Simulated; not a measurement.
# LuPd: single-point calculation

- system: LuPd (Pm-3m, 2 atoms in the cell)
- method: DFT, PBEsol, plane waves, PAW, spin-orbit coupling

The structure was built on a prototype by a generator; it need not be a known phase.

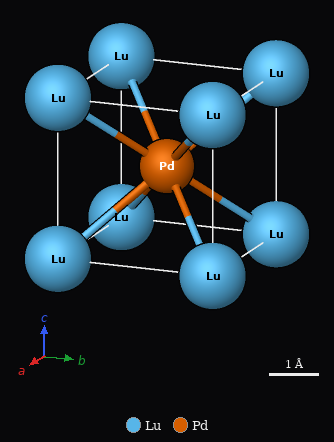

The input geometry (ball-and-stick view of the cell of the calculation, seen slightly off an axis). Near neighbours in the crystal (not all of them lie inside the picture): Lu has 8 Pd at 2.96 Å; Pd has 8 Lu at 2.96 Å.

The input:
```yaml
crystal:
  lattice:
    - [3.4149971882, 0.0, 0.0]
    - [0.0, 3.4149971882, 0.0]
    - [0.0, 0.0, 3.4149971882]
  atoms:
    - { symbol: Lu, position: [0.0, 0.0, 0.0] }
    - { symbol: Pd, position: [0.5, 0.5, 0.5] }
basis:
  ecutwfc: 500
  ecutrho_ratio: 4
kpoints:
  mp_grid: { grid: [8, 8, 8] }
hamiltonian:
  xc: pbesol
scf:
  occupations: { method: gaussian, width: 0.05 }
  mixing: { preconditioner: ldos }
output:
  forces: true
  stress: true
magnetization:
  noncollinear: true
  spin_orbit: true
```

Hardware: 4 threads of Arm Neoverse V1, 24 GiB of memory available, shared host.

Launched with:
```bash
dft run input.yaml --threads 4 --pin off --max-ram 9216MiB --backend cpu --events-out ev --progress --plain --runs-dir out
```

Output:
```
Engine: dft, aarch64-unknown-linux-gnu
Pseudopotentials: kind: paw_fr
Pseudopotential: Lu, paw_fr, valence charge 25, recommended cutoff 420 eV (normal), Lu.paw#standard-fr
Pseudopotential: Pd, paw_fr, valence charge 18, recommended cutoff 420 eV (normal), Pd.paw#standard-fr
Functional definition: PBEsol
  exchange = pbesol_x
  correlation = pbesol_c
non-collinear run that drives no moment, with spin-orbit: no starting moment large enough to seed its density (crystal.atoms[].spin), no starting occupations that ask for one, no magnetisation constraint and no magnetic field, so the semilocal B_xc is pinned to zero
Crystal: 2 atoms, lattice volume = 39.826 Å³
Basis set: ecut = 500 eV, 1021 PW (Γ), exchange–correlation on 50×50×50 points (8 copies of the dense FFT grid, shifted against one another)
Bands: 52, of which v1, the nominal top of the filled ones, is band 43 counted from 1 (42 counted from 0)
Symmetry: 48 space group operations + 48 with time reversal
Magnetic group: BNS 221.93 (UNI 1595), of the structure as read, at distance tolerance 3.4e-5 Å
k-points: 35 of 512
Projection manifold: j_resolved (fully-relativistic pseudo-atomic orbitals)
Non-local potential: Lu, projectors of the file, l = 0: 3, l = 1: 4, l = 2: 4, l = 3: 6
Non-local potential: Pd, projectors of the file, l = 0: 2, l = 1: 4, l = 2: 4, l = 3: 2
PAW form: soft (Blöchl's): semilocal exchange-correlation on the pseudo side does not see the compensation charge
PAW frozen core: Lu, regenerated for the run's functional, and the local potential with it (the file was generated under x = pbe(κ = 0.804, μ = 0.2195149727645171), c = pbe(β = 0.06672455060314922))
PAW frozen core: Pd, regenerated for the run's functional, and the local potential with it (the file was generated under x = pbe(κ = 0.804, μ = 0.2195149727645171), c = pbe(β = 0.06672455060314922))
PAW one-centre angular grid: Lu, 590 points (default); XC on 64 Gauss nodes
PAW one-centre angular grid: Pd, 590 points (default); XC on 64 Gauss nodes
Initial density: superposition of atomic densities (chi_scale 0.1, normalization cell, long waves kept (reshape's long-wave potential 0.00 eV rms))
Initial wavefunctions: pseudopotential atomic-orbital guess
Functional: x = pbesol(κ = 0.804, μ = 0.12345679012345678), c = pbesol(β = 0.046)
spin=Noncollinear: LDOS preconditioning applied to the charge; magnetization (m_x, m_y, m_z) channels mix plain (no charge-response kernel on spin).
SCF iter   1: F=—  HF=-21557.825270 eV  |F-HF|=—  |Δ(HF+E_count)|=         —  Δρ=5.25e-1  dr2=1.97e2  dr2_m=0.00e0 (ungated)  ethr=3.10e-3  |M|=0.00e0 ∫|m|=0.00e0 μB  |m|>n=0.0e0 m-floor=0.0e0 τ_xc=0.0e0  β_m=1.00  ⟨swp⟩=9.4  Hψ=4971  notcnv=0
SCF iter   2: F=—  HF=-21543.255988 eV  |F-HF|=—  |Δ(HF+E_count)|=    1.46e1  Δρ=2.41e-1  dr2=1.76e1  dr2_m=0.00e0 (ungated)  ethr=3.10e-3  |M|=0.00e0 ∫|m|=0.00e0 μB  |m|>n=0.0e0 m-floor=0.0e0 τ_xc=0.0e0  β_m=0.83  ⟨swp⟩=4.9  Hψ=3018  notcnv=0  defer=134
SCF iter   3: F=—  HF=-21538.966722 eV  |F-HF|=—  |Δ(HF+E_count)|=    4.29e0  Δρ=6.63e-2  dr2=1.48e0  dr2_m=0.00e0 (ungated)  ethr=3.10e-3  |M|=0.00e0 ∫|m|=0.00e0 μB  |m|>n=0.0e0 m-floor=0.0e0 τ_xc=0.0e0  β_m=0.76  ⟨swp⟩=4.7  Hψ=2523  notcnv=0  defer=116
SCF iter   4: F=—  HF=-21538.748062 eV  |F-HF|=—  |Δ(HF+E_count)|=   2.19e-1  Δρ=1.32e-2  dr2=9.12e-2  dr2_m=0.00e0 (ungated)  ethr=3.10e-3  |M|=0.00e0 ∫|m|=0.00e0 μB  |m|>n=0.0e0 m-floor=0.0e0 τ_xc=0.0e0  β_m=0.78  ⟨swp⟩=2.7  Hψ=1903  notcnv=0  defer=116
SCF iter   5: F=—  HF=-21538.770562 eV  |F-HF|=—  |Δ(HF+E_count)|=   2.25e-2  Δρ=1.26e-2  dr2=3.61e-2  dr2_m=0.00e0 (ungated)  ethr=2.12e-4  |M|=0.00e0 ∫|m|=0.00e0 μB  |m|>n=0.0e0 m-floor=0.0e0 τ_xc=0.0e0  β_m=0.78  ⟨swp⟩=3.9  Hψ=2366  notcnv=0  defer=116
SCF iter   6: F=—  HF=-21538.719357 eV  |F-HF|=—  |Δ(HF+E_count)|=   5.12e-2  Δρ=2.45e-3  dr2=4.82e-3  dr2_m=0.00e0 (ungated)  ethr=8.39e-5  |M|=0.00e0 ∫|m|=0.00e0 μB  |m|>n=0.0e0 m-floor=0.0e0 τ_xc=0.0e0  β_m=0.89  ⟨swp⟩=3.3  Hψ=2604  notcnv=0  defer=118
SCF iter   7: F=—  HF=-21538.718445 eV  |F-HF|=—  |Δ(HF+E_count)|=   9.12e-4  Δρ=1.09e-3  dr2=9.58e-4  dr2_m=0.00e0 (ungated)  ethr=1.12e-5  |M|=0.00e0 ∫|m|=0.00e0 μB  |m|>n=0.0e0 m-floor=0.0e0 τ_xc=0.0e0  β_m=0.89  ⟨swp⟩=2.1  Hψ=1352  notcnv=0  defer=118
SCF iter   8: F=—  HF=-21538.718255 eV  |F-HF|=—  |Δ(HF+E_count)|=   1.90e-4  Δρ=3.22e-4  dr2=8.61e-5  dr2_m=0.00e0 (ungated)  ethr=2.23e-6  |M|=0.00e0 ∫|m|=0.00e0 μB  |m|>n=0.0e0 m-floor=0.0e0 τ_xc=0.0e0  β_m=0.94  ⟨swp⟩=2.1  Hψ=1221  notcnv=0  defer=118
SCF iter   9: F=—  HF=-21538.718235 eV  |F-HF|=—  |Δ(HF+E_count)|=   1.96e-5  Δρ=2.47e-5  dr2=1.12e-7  dr2_m=0.00e0 (ungated)  ethr=2.00e-7  |M|=0.00e0 ∫|m|=0.00e0 μB  |m|>n=0.0e0 m-floor=0.0e0 τ_xc=0.0e0  β_m=0.95  ⟨swp⟩=2.0  Hψ=1448  notcnv=0  defer=118
SCF iter  10: F=-21538.718235 eV  HF=-21538.718235 eV  |F-HF|=3.97e-9  |Δ(HF+E_count)|=   5.84e-9  Δρ=7.60e-6  dr2=1.08e-8  dr2_m=0.00e0 (ungated)  ethr=2.33e-10  |M|=0.00e0 ∫|m|=0.00e0 μB  |m|>n=0.0e0 m-floor=0.0e0 τ_xc=0.0e0  ⟨swp⟩=15.0  Hψ=6456  notcnv=0
SCF 1 converged in 10 iterations: F = -21538.718235 eV  dr2 = 1.08e-8
  greatest PAW one-centre occupation: 0.999 electrons in one spin orbital (limit 2), on the Pd atom at site 1 (counted from 0), in its partial waves of l = 0
```

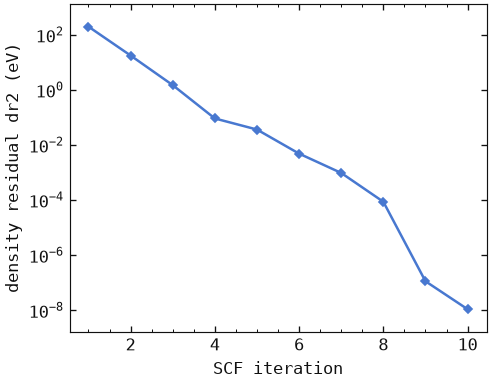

Convergence of the self-consistent field: density residual dr2 against the SCF iteration. The residual falls at every step.

```
SCF converged after 10 iterations
Magnetization: |M| = 0.0000 μB,  M = (+0.0000, +0.0000, +0.0000) μB
Absolute magnetization: 0.0000 μB (∫|m|)
  site 0: m = (+0.0000, +0.0000, +0.0000) μB, |m| = 0.0000 μB  (R = 1.22 Å)
  site 1: m = (+0.0000, +0.0000, +0.0000) μB, |m| = 0.0000 μB  (R = 1.22 Å)
Free energy (F): -21538.718235 eV
Harris-Foulkes:  -21538.718235 eV  (|F-HF|=3.97e-9)
Internal energy: -21538.716165 eV  (E = F + TS)
E sigma→0 (E₀):  -21538.717200 eV
Entropy (-TS):   -0.002070 eV (-1.035 meV/atom)
Fermi energy:    17.810586 eV
--- Per-component energies (eV) ---
  E_band       = -93.676882
  E_kinetic    = 935.111528
  E_local      = -8086.998052  (includes V_loc(G=0)·N_el)
  E_nonlocal   = 798.087044
  E_hartree    = 3356.093927
  E_xc         = -385.215099
  E_vxc        = -470.114241  (∫ρ·V_xc dr)
  E_paw        = -10958.864599  (= ΣΔE_a)
  E_vpaw       = 18.055898  (= ΣTr[D̂ρ^β])
  E_aug_tail   = 0.000115  (compensation charges beyond the density's cutoff)
  E_ewald      = -7198.432303
  E_core_change = 1.501273  (= ΣΔE_core)
  E_smearing   = -0.002070  (= −TS)
  E_closure    = 0.000000  (closes the sum)
  Σ components = -21538.718235   (vs F -21538.718235, Δ=0.00e0)
--- Forces (eV/Å), atoms counted from 1 ---
  atom   1  Lu    -0.00000000    -0.00000000     0.00000000
  atom   2  Pd     0.00000000    -0.00000000     0.00000000
  max |Σ_I F_I| component: 3.55e-29 eV/Å
--- Stress (GPa, compression-positive) ---
       -2.496306      -0.000000       0.000000
       -0.000000      -2.496306       0.000000
        0.000000       0.000000      -2.496306
  P = ⅓ Tr σ = -2.4963 GPa (-24.963 kbar)
```

Key numbers:

```csv
quantity,value
outcome,converged
space group (tolerance 0.01 Å),Pm-3m (221)
electrons treated,43
free energy,−21538.7182 eV
Fermi energy,17.811 eV
net moment of the cell,0.00 μB
integrated absolute moment,0.00 μB
pressure,−2.50 GPa
largest force (length of the vector),under 0.001 eV/Å
wall time,6.7 s (CPU time 24 s)
peak memory,0.63 GiB
```

Notes:

Settings chosen away from the usual ones: hamiltonian.xc = "pbesol", scf.mixing.preconditioner = "ldos".
